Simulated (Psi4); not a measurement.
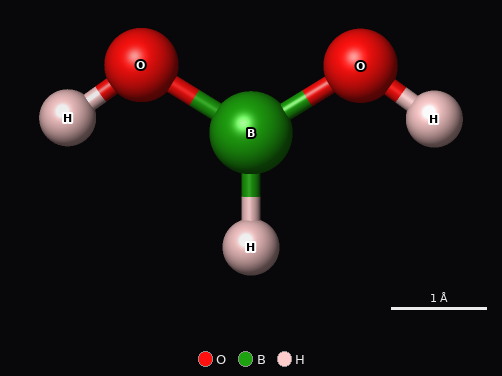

Fig. 1: The structure as given in the input (ball-and-stick view, seen on its broad side).

**BH3O2: molecular dynamics (part 1 of 2)**

BH3O2, computed with SVWN-RPA/cc-pVDZ, RKS (Psi4 1.11).

The geometry comes from this level: PBE0-D4/def2-TZVP.

**Input (run.py)**
```python
import numpy as np
from ase.calculators.psi4 import Psi4
from ase.io import read
from ase import units
from ase.md.velocitydistribution import MaxwellBoltzmannDistribution, Stationary
from ase.md.verlet import VelocityVerlet

atoms = read('bh3o2.xyz')
calc = Psi4(atoms=atoms, method='svwn', basis='cc-pVDZ', memory='1600MB', num_threads=1, charge=0, multiplicity=1, label='calc', reference='rks')
atoms.calc = calc

MaxwellBoltzmannDistribution(atoms, temperature_K=300.0, rng=np.random.default_rng(81))
Stationary(atoms)
dyn = VelocityVerlet(atoms, 0.5 * units.fs)
def show():
    ep, ek = atoms.get_potential_energy(), atoms.get_kinetic_energy()
    print(f'step {dyn.nsteps:3d}  Epot {ep:14.6f}  Ekin {ek:9.6f}  Etot {ep + ek:14.6f} eV  T {atoms.get_temperature():7.1f} K')
dyn.attach(show)
dyn.run(40)
```

**File bh3o2.xyz**
```
6
BH3O2
O     -1.176200    -0.524500    -0.251800
B      0.049500     0.028100    -0.072900
O      0.580600    -0.053800     1.172500
H     -1.494700    -0.433500    -1.150600
H      0.637800     0.565600    -0.976100
H      1.445200     0.354100     1.232800
```

Launch command:
```bash
python run.py
```

**What the program printed**
```
gradient() will perform analytic gradient computation.

   => Loading Basis Set <=

    Name: CC-PVDZ
    Role: ORBITAL
    Keyword: BASIS

         ---------------------------------------------------------
                                   SCF
                              RKS Reference
                        1 Threads,   1525 MiB Core
         ---------------------------------------------------------

  ==> Geometry <==

    Molecular point group: c1
    Full point group: C1

    Geometry (in Angstrom), charge = 0, multiplicity = 1:

       Center              X                  Y                   Z               Mass
    ------------   -----------------  -----------------  -----------------  -----------------
         O           -1.011398879592    -0.321812635897    -0.525851364941    15.994914619570
         B            0.251130249460     0.154263143627    -0.364654319721    11.009305360000
         O            0.757311755036     0.155309949781     0.897244892940    15.994914619570
         H           -1.277927083267    -0.200983280446    -1.413719914586     1.007825032230
         H            0.884791775789     0.661628444893    -1.333105104583     1.007825032230
         H            1.682379194269     0.496729541998     0.835960581031     1.007825032230

  Running in c1 symmetry.

  Rotational constants: A =      2.22261  B =      0.33547  C =      0.29158 [cm^-1]
  Rotational constants: A =  66632.02207  B =  10057.11537  C =   8741.45712 [MHz]
  Nuclear repulsion =   66.462931205449195

  Charge       = 0
  Multiplicity = 1
  Electrons    = 24
  Nalpha       = 12
  Nbeta        = 12

  ==> Algorithm <==

  SCF Algorithm Type is DF.
  DIIS enabled.
  MOM disabled.
  Fractional occupation disabled.
  Guess Type is SAD.
  Energy threshold   = 1.00e-08
  Density threshold  = 1.00e-08
  Integral threshold = 1.00e-12

  ==> Primary Basis <==

  Basis Set: CC-PVDZ
    Blend: CC-PVDZ
    Number of shells: 27
    Number of basis functions: 57
    Number of Cartesian functions: 60
    Spherical Harmonics?: true
    Max angular momentum: 2

  ==> DFT Potential <==

   => LibXC <=

    Version 7.1.2

   => Composite Functional: SVWN <=

    Slater exchange
    Vosko, Wilk & Nusair (VWN5_RPA)

    Deriv               =              1
    GGA                 =          FALSE
    Meta                =          FALSE

    Exchange Hybrid     =          FALSE
    MP2 Hybrid          =          FALSE

   => Exchange Functionals <=

    1.0000         XC_LDA_X

   => Correlation Functionals <=

    1.0000   XC_LDA_C_VWN_RPA

   => LibXC Density Thresholds  <==

    XC_LDA_C_VWN_RPA:  1.00E-15
    XC_LDA_X:  1.00E-15

   => Molecular Quadrature <=

    Radial Scheme          =       TREUTLER
    Pruning Scheme         =           NONE
    Nuclear Scheme         =       TREUTLER

    Blocking Scheme        =         OCTREE
    BS radius alpha        =              1
    Pruning alpha          =              1
    Radial Points          =             75
    Spherical Points       =            302
    Total Points           =         130582
    Total Blocks           =           1032
    Max Points             =            256
    Max Functions          =             57
    Weights Tolerance      =       1.00E-15

   => Loading Basis Set <=

    Name: (CC-PVDZ AUX)
    Role: JKFIT
    Keyword: DF_BASIS_SCF

  ==> Integral Setup <==

  DFHelper Memory: AOs need 0.008 GiB; user supplied 1.069 GiB.
  SCF_SUBTYPE=INCORE selected. In-core MEM_DF algorithm will be used.
  Using in-core AOs.

  ==> MemDFJK: Density-Fitted J/K Matrices <==

    J tasked:                   Yes
    K tasked:                    No
    wK tasked:                   No
    Memory [MiB]:              1094
    Algorithm:                 Core
    Schwarz Cutoff:           1E-12
    Mask sparsity (%):       0.0000
    Fitting Condition:        1E-10

   => Auxiliary Basis Set <=

  Basis Set: (CC-PVDZ AUX)
    Blend: CC-PVDZ-JKFIT
    Number of shells: 99
    Number of basis functions: 279
    Number of Cartesian functions: 318
    Spherical Harmonics?: true
    Max angular momentum: 3

  Cached 100.0% of DFT collocation blocks in 0.049 [GiB].

  Minimum eigenvalue in the overlap matrix is 1.5420509103E-02.
  Reciprocal condition number of the overlap matrix is 3.5994437523E-03.
    Using symmetric orthogonalization.

  ==> Pre-Iterations <==

  SCF Guess: Superposition of Atomic Densities via on-the-fly atomic UHF (no occupation information).

   -------------------------
    Irrep   Nso     Nmo
   -------------------------
     A         57      57
   -------------------------
    Total      57      57
   -------------------------

  ==> Iterations <==

                           Total Energy        Delta E     RMS |[F,P]|

   @DF-RKS iter SAD:  -175.81514434033809   -1.75815e+02   0.00000e+00
   @DF-RKS iter   1:  -175.99371206590556   -1.78568e-01   1.54411e-02 DIIS/ADIIS
   @DF-RKS iter   2:  -175.22148680650574    7.72225e-01   2.88142e-02 DIIS/ADIIS
   @DF-RKS iter   3:  -176.28905899554087   -1.06757e+00   2.13248e-03 DIIS/ADIIS
   @DF-RKS iter   4:  -176.29645661363276   -7.39762e-03   8.32223e-04 DIIS/ADIIS
   @DF-RKS iter   5:  -176.29758417187887   -1.12756e-03   1.59267e-04 DIIS/ADIIS
   @DF-RKS iter   6:  -176.29761180691000   -2.76350e-05   1.02976e-04 DIIS/ADIIS
   @DF-RKS iter   7:  -176.29762455836757   -1.27515e-05   1.98859e-05 DIIS
   @DF-RKS iter   8:  -176.29762503032796   -4.71960e-07   1.47509e-06 DIIS
   @DF-RKS iter   9:  -176.29762503337034   -3.04237e-09   2.08363e-07 DIIS
   @DF-RKS iter  10:  -176.29762503344787   -7.75344e-11   2.88515e-08 DIIS
   @DF-RKS iter  11:  -176.29762503344887   -9.94760e-13   4.40804e-09 DIIS
  Energy and wave function converged.

  ==> Post-Iterations <==

   Electrons on quadrature grid:
      Ntotal   =   23.9999893086 ; deviation = -1.069e-05

    Orbital Energies [Eh]
    ---------------------

    Doubly Occupied:

       1A    -18.640447     2A    -18.635604     3A     -6.472064
       4A     -0.962474     5A     -0.936995     6A     -0.546132
       7A     -0.451928     8A     -0.424081     9A     -0.362028
      10A     -0.356314    11A     -0.292765    12A     -0.286404

    Virtual:

      13A     -0.014703    14A      0.011055    15A      0.032017
      16A      0.090138    17A      0.175730    18A      0.204822
      19A      0.244302    20A      0.289971    21A      0.413779
      22A      0.419124    23A      0.487598    24A      0.545986
      25A      0.600885    26A      0.646181    27A      0.763685
      28A      0.803799    29A      0.856334    30A      0.860733
      31A      0.879134    32A      0.938894    33A      1.031388
      34A      1.095048    35A      1.209901    36A      1.221560
      37A      1.252468    38A      1.288085    39A      1.297220
      40A      1.552642    41A      1.628060    42A      1.648654
      43A      1.801736    44A      1.896208    45A      1.990381
      46A      2.082505    47A      2.175049    48A      2.630124
      49A      2.755994    50A      2.824374    51A      2.869354
      52A      2.880218    53A      2.981799    54A      3.074825
      55A      3.183549    56A      3.511779    57A      3.612447

    Final Occupation by Irrep:
              A
    DOCC [    12 ]
    NA   [    12 ]
    NB   [    12 ]

  @DF-RKS Final Energy:  -176.29762503344887

   => Energetics <=

    Nuclear Repulsion Energy =             66.4629312054491947
    One-Electron Energy =                -373.9811584414936760
    Two-Electron Energy =                 152.7052733789836054
    DFT Exchange-Correlation Energy =     -21.4846711763879945
    Empirical Dispersion Energy =           0.0000000000000000
    VV10 Nonlocal Energy =                  0.0000000000000000
    Total Energy =                       -176.2976250334488668

Computation Completed

Properties will be evaluated at   0.000000,   0.000000,   0.000000 [a0]

Properties computed using the SCF density matrix

 Multipole Moments:

 ------------------------------------------------------------------------------------
     Multipole            Electronic (a.u.)      Nuclear  (a.u.)        Total (a.u.)
 ------------------------------------------------------------------------------------

 L = 1.  Multiply by 2.5417464519 to convert [e a0] to [Debye]
 Dipole X            :         -0.5422391            0.9679142            0.4256751
 Dipole Y            :         -0.4722336            0.7495957            0.2773620
 Dipole Z            :          0.8301212           -1.4418380           -0.6117168
 Magnitude           :                                                    0.7951896

 ------------------------------------------------------------------------------------

	total time  =          1 seconds =       0.02 minutes

         ------------------------------------------------------------
                                   SCF GRAD
         ------------------------------------------------------------

  ==> Geometry <==

    Molecular point group: c1
    Full point group: C1

    Geometry (in Angstrom), charge = 0, multiplicity = 1:

       Center              X                  Y                   Z               Mass
    ------------   -----------------  -----------------  -----------------  -----------------
         O           -1.011398879592    -0.321812635897    -0.525851364941    15.994914619570
         B            0.251130249460     0.154263143627    -0.364654319721    11.009305360000
         O            0.757311755036     0.155309949781     0.897244892940    15.994914619570
         H           -1.277927083267    -0.200983280446    -1.413719914586     1.007825032230
         H            0.884791775789     0.661628444893    -1.333105104583     1.007825032230
         H            1.682379194269     0.496729541998     0.835960581031     1.007825032230

  Nuclear repulsion =   66.462931205449195

  ==> Basis Set <==

  Basis Set: CC-PVDZ
    Blend: CC-PVDZ
    Number of shells: 27
    Number of basis functions: 57
    Number of Cartesian functions: 60
    Spherical Harmonics?: true
    Max angular momentum: 2

  ==> DFJKGrad: Density-Fitted SCF Gradients <==

    Gradient:                    1
    J tasked:                  Yes
    K tasked:                   No
    wK tasked:                  No
    Integrals threads:           1
    Memory [MiB]:             1144
    Schwarz Cutoff:          1E-12
    Fitting Condition:       1E-10

   => Auxiliary Basis Set <=

  Basis Set: (CC-PVDZ AUX)
    Blend: CC-PVDZ-JKFIT
    Number of shells: 99
    Number of basis functions: 279
    Number of Cartesian functions: 318
    Spherical Harmonics?: true
    Max angular momentum: 3

  ==> DFT Potential <==

   => LibXC <=

    Version 7.1.2

   => Composite Functional: SVWN <=

    Slater exchange
    Vosko, Wilk & Nusair (VWN5_RPA)

    Deriv               =              1
    GGA                 =          FALSE
    Meta                =          FALSE

    Exchange Hybrid     =          FALSE
    MP2 Hybrid          =          FALSE

   => Exchange Functionals <=

    1.0000         XC_LDA_X

   => Correlation Functionals <=

    1.0000   XC_LDA_C_VWN_RPA

   => LibXC Density Thresholds  <==

    XC_LDA_C_VWN_RPA:  1.00E-15
    XC_LDA_X:  1.00E-15

   => Molecular Quadrature <=

    Radial Scheme          =       TREUTLER
    Pruning Scheme         =           NONE
    Nuclear Scheme         =       TREUTLER

    Blocking Scheme        =         OCTREE
    BS radius alpha        =              1
    Pruning alpha          =              1
    Radial Points          =             75
    Spherical Points       =            302
    Total Points           =         130582
    Total Blocks           =           1032
    Max Points             =            256
    Max Functions          =             57
    Weights Tolerance      =       1.00E-15

  -Total Gradient:
     Atom            X                  Y                   Z
    ------   -----------------  -----------------  -----------------
       1       -0.018131891040     0.003859817032    -0.039665426519
       2       -0.000236757173    -0.010643705063     0.006838107421
       3       -0.013141440412    -0.001713425702     0.008221728430
       4        0.014605553086    -0.003471151644     0.040442666373
       5        0.006007836676     0.008293223059    -0.010863677985
       6        0.010917735326     0.003764692870    -0.005018602324

	total time  =          1 seconds =       0.02 minutes
```

**Standard output**
```
step   0  Epot   -4797.366398  Ekin  0.174164  Etot   -4797.192234 eV  T   224.6 K
step   1  Epot   -4797.343288  Ekin  0.151609  Etot   -4797.191679 eV  T   195.5 K
step   2  Epot   -4797.313802  Ekin  0.123003  Etot   -4797.190799 eV  T   158.6 K
step   3  Epot   -4797.291709  Ekin  0.101537  Etot   -4797.190173 eV  T   130.9 K
step   4  Epot   -4797.286624  Ekin  0.096365  Etot   -4797.190259 eV  T   124.3 K
step   5  Epot   -4797.297374  Ekin  0.106436  Etot   -4797.190938 eV  T   137.2 K
step   6  Epot   -4797.313696  Ekin  0.122027  Etot   -4797.191669 eV  T   157.3 K
step   7  Epot   -4797.324120  Ekin  0.132099  Etot   -4797.192021 eV  T   170.3 K
step   8  Epot   -4797.322587  Ekin  0.130652  Etot   -4797.191935 eV  T   168.5 K
step   9  Epot   -4797.309772  Ekin  0.118183  Etot   -4797.191590 eV  T   152.4 K
step  10  Epot   -4797.290637  Ekin  0.099445  Etot   -4797.191192 eV  T   128.2 K
step  11  Epot   -4797.271274  Ekin  0.080401  Etot   -4797.190873 eV  T   103.7 K
step  12  Epot   -4797.256723  Ekin  0.066029  Etot   -4797.190694 eV  T    85.1 K
step  13  Epot   -4797.249871  Ekin  0.059191  Etot   -4797.190680 eV  T    76.3 K
step  14  Epot   -4797.250974  Ekin  0.060129  Etot   -4797.190845 eV  T    77.5 K
step  15  Epot   -4797.257458  Ekin  0.066282  Etot   -4797.191176 eV  T    85.5 K
step  16  Epot   -4797.264275  Ekin  0.072696  Etot   -4797.191579 eV  T    93.7 K
step  17  Epot   -4797.265555  Ekin  0.073716  Etot   -4797.191839 eV  T    95.0 K
step  18  Epot   -4797.257911  Ekin  0.066203  Etot   -4797.191708 eV  T    85.4 K
step  19  Epot   -4797.244007  Ekin  0.052874  Etot   -4797.191132 eV  T    68.2 K
step  20  Epot   -4797.232953  Ekin  0.042502  Etot   -4797.190451 eV  T    54.8 K
step  21  Epot   -4797.235031  Ekin  0.044814  Etot   -4797.190217 eV  T    57.8 K
step  22  Epot   -4797.253613  Ekin  0.062945  Etot   -4797.190668 eV  T    81.2 K
step  23  Epot   -4797.281750  Ekin  0.090279  Etot   -4797.191471 eV  T   116.4 K
step  24  Epot   -4797.306965  Ekin  0.114890  Etot   -4797.192076 eV  T   148.1 K
step  25  Epot   -4797.319407  Ekin  0.127216  Etot   -4797.192191 eV  T   164.0 K
step  26  Epot   -4797.316501  Ekin  0.124621  Etot   -4797.191880 eV  T   160.7 K
step  27  Epot   -4797.302381  Ekin  0.111014  Etot   -4797.191367 eV  T   143.1 K
step  28  Epot   -4797.284635  Ekin  0.093778  Etot   -4797.190857 eV  T   120.9 K
step  29  Epot   -4797.271059  Ekin  0.080578  Etot   -4797.190481 eV  T   103.9 K
step  30  Epot   -4797.267454  Ekin  0.077141  Etot   -4797.190313 eV  T    99.5 K
step  31  Epot   -4797.276340  Ekin  0.085944  Etot   -4797.190396 eV  T   110.8 K
step  32  Epot   -4797.296253  Ekin  0.105511  Etot   -4797.190741 eV  T   136.0 K
step  33  Epot   -4797.321673  Ekin  0.130383  Etot   -4797.191290 eV  T   168.1 K
step  34  Epot   -4797.344103  Ekin  0.152235  Etot   -4797.191867 eV  T   196.3 K
step  35  Epot   -4797.354924  Ekin  0.162737  Etot   -4797.192188 eV  T   209.8 K
step  36  Epot   -4797.349751  Ekin  0.157757  Etot   -4797.191994 eV  T   203.4 K
step  37  Epot   -4797.332039  Ekin  0.140724  Etot   -4797.191315 eV  T   181.4 K
step  38  Epot   -4797.312289  Ekin  0.121702  Etot   -4797.190588 eV  T   156.9 K
step  39  Epot   -4797.301405  Ekin  0.111046  Etot   -4797.190359 eV  T   143.2 K
step  40  Epot   -4797.302730  Ekin  0.111973  Etot   -4797.190757 eV  T   144.4 K
```

**Trajectory as extended XYZ (Å, eV, eV/Å), 41 frames, from step=0 to step=40**
```
6
Properties=species:S:1:pos:R:3:forces:R:3 step=0 energy=-4797.36644
O    -1.1762   -0.5245   -0.2518    0.2920  -0.1041   0.8987
B     0.0495    0.0281   -0.0729   -0.1356  -0.1238   0.2100
O     0.5806   -0.0538    1.1725   -0.8571  -0.4120  -0.0332
H    -1.4947   -0.4335   -1.1506   -0.1966   0.1005  -0.7158
H     0.6378    0.5656   -0.9761    0.2245   0.2050  -0.3450
H     1.4452    0.3541    1.2328    0.6713   0.3331  -0.0125
6
Properties=species:S:1:pos:R:3:forces:R:3 step=1 energy=-4797.34333
O    -1.1772   -0.5249   -0.2532    0.6173  -0.1344   1.7281
B     0.0486    0.0295   -0.0724   -0.2212  -0.3207   0.3915
O     0.5815   -0.0533    1.1722   -0.6967  -0.3072   0.0134
H    -1.4906   -0.4298   -1.1374   -0.4995   0.1747  -1.5304
H     0.6389    0.5453   -0.9722    0.3405   0.3531  -0.5466
H     1.4506    0.3539    1.2388    0.4575   0.2339  -0.0536
6
Properties=species:S:1:pos:R:3:forces:R:3 step=2 energy=-4797.31384
O    -1.1780   -0.5253   -0.2544    0.8688  -0.1607   2.3855
B     0.0477    0.0308   -0.0719   -0.2843  -0.4909   0.5374
O     0.5823   -0.0528    1.1718   -0.4754  -0.1765   0.0732
H    -1.4878   -0.4258   -1.1279   -0.7371   0.2409  -2.1713
H     0.6408    0.5258   -0.9695    0.4400   0.4780  -0.7194
H     1.4570    0.3543    1.2446    0.1855   0.1091  -0.1026
6
Properties=species:S:1:pos:R:3:forces:R:3 step=3 energy=-4797.29175
O    -1.1787   -0.5258   -0.2552    0.9842  -0.1640   2.7100
B     0.0467    0.0320   -0.0712   -0.3123  -0.6243   0.6281
O     0.5830   -0.0524    1.1715   -0.2333  -0.0389   0.1421
H    -1.4867   -0.4211   -1.1236   -0.8495   0.2780  -2.4767
H     0.6437    0.5075   -0.9686    0.5114   0.5715  -0.8449
H     1.4639    0.3550    1.2502   -0.1034  -0.0218  -0.1557
6
Properties=species:S:1:pos:R:3:forces:R:3 step=4 energy=-4797.28666
O    -1.1793   -0.5263   -0.2557    0.9305  -0.1288   2.6148
B     0.0456    0.0331   -0.0704   -0.2955  -0.7146   0.6494
O     0.5837   -0.0520    1.1712   -0.0075   0.0884   0.2147
H    -1.4876   -0.4158   -1.1252   -0.8045   0.2692  -2.3588
H     0.6479    0.4906   -0.9697    0.5450   0.6285  -0.9085
H     1.4706    0.3556    1.2554   -0.3712  -0.1416  -0.2083
6
Properties=species:S:1:pos:R:3:forces:R:3 step=5 energy=-4797.29741
O    -1.1798   -0.5268   -0.2557    0.7221  -0.0517   2.1350
B     0.0445    0.0340   -0.0695   -0.2296  -0.7611   0.5952
O     0.5844   -0.0515    1.1710    0.1728   0.1923   0.2845
H    -1.4905   -0.4099   -1.1324   -0.6155   0.2111  -1.8535
H     0.6534    0.4751   -0.9730    0.5348   0.6482  -0.9018
H     1.4764    0.3559    1.2601   -0.5881  -0.2372  -0.2557
6
Properties=species:S:1:pos:R:3:forces:R:3 step=6 energy=-4797.31373
O    -1.1801   -0.5273   -0.2554    0.4130   0.0569   1.4076
B     0.0433    0.0348   -0.0684   -0.1170  -0.7686   0.4694
O     0.5851   -0.0511    1.1707    0.2872   0.2642   0.3455
H    -1.4948   -0.4034   -1.1441   -0.3335   0.1152  -1.0988
H     0.6601    0.4612   -0.9785    0.4801   0.6340  -0.8256
H     1.4807    0.3556    1.2642   -0.7335  -0.2998  -0.2940
```

Run time: the Psi4 run behind this (6 atoms in its input) took 67 s of wall time on one thread of Intel Xeon 6975P-C (Granite Rapids). The host was shared with other jobs.
